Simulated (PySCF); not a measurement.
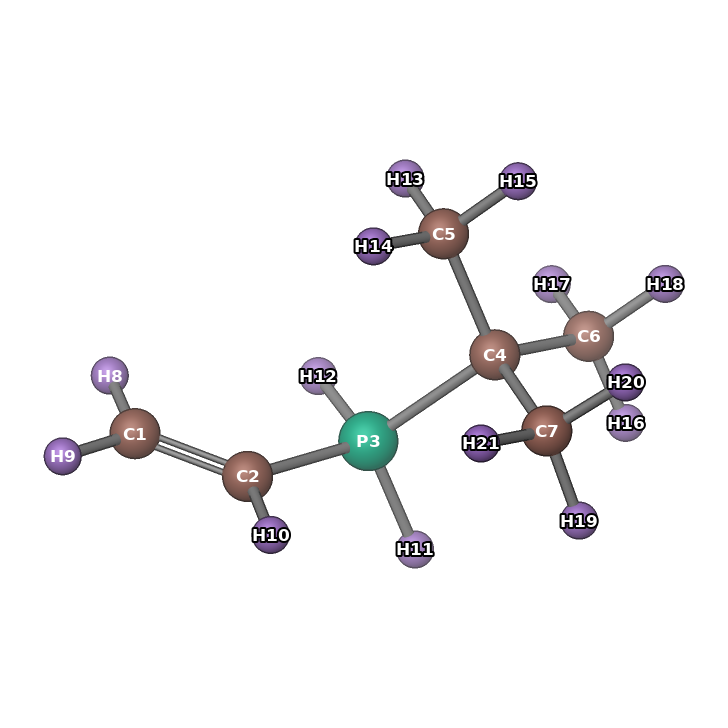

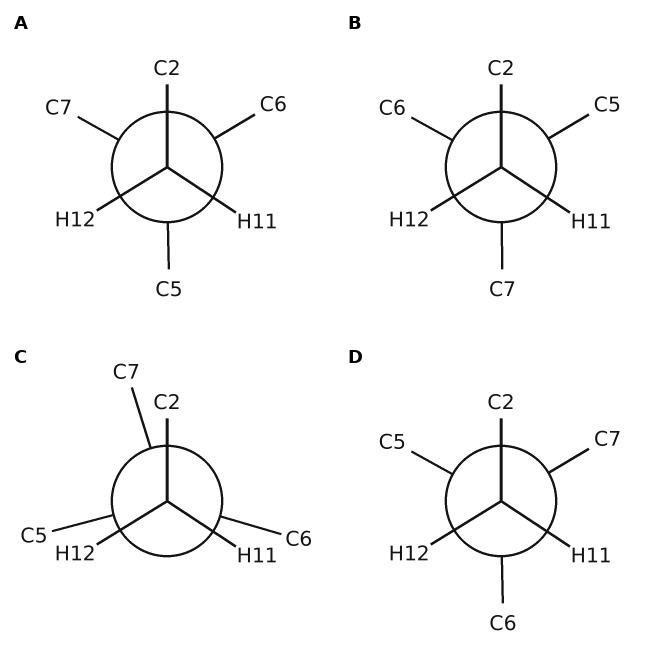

Depth is shown by fading: the farther an atom, the more it takes the colour of the background. Bonds that would overlap in a projection are set slightly apart. Charge +1, singlet. Computed geometry: PBE0-D3(BJ)/def2-SVP optimisation. No frequency run is at hand to confirm it as a minimum.

**Which Newman projection shows the view along P3–C4, with P3 in front?**

D. The torsion angle C2–P3–C4–C5 is −61°, synclinal (gauche).

The PBE0-D3(BJ)/def2-SVP geometry optimisation behind this (21 atoms in its input) needed 89 s (wall time) on one thread of Arm Neoverse V2, with a peak memory of 0.75 GiB. The host was shared with other jobs.
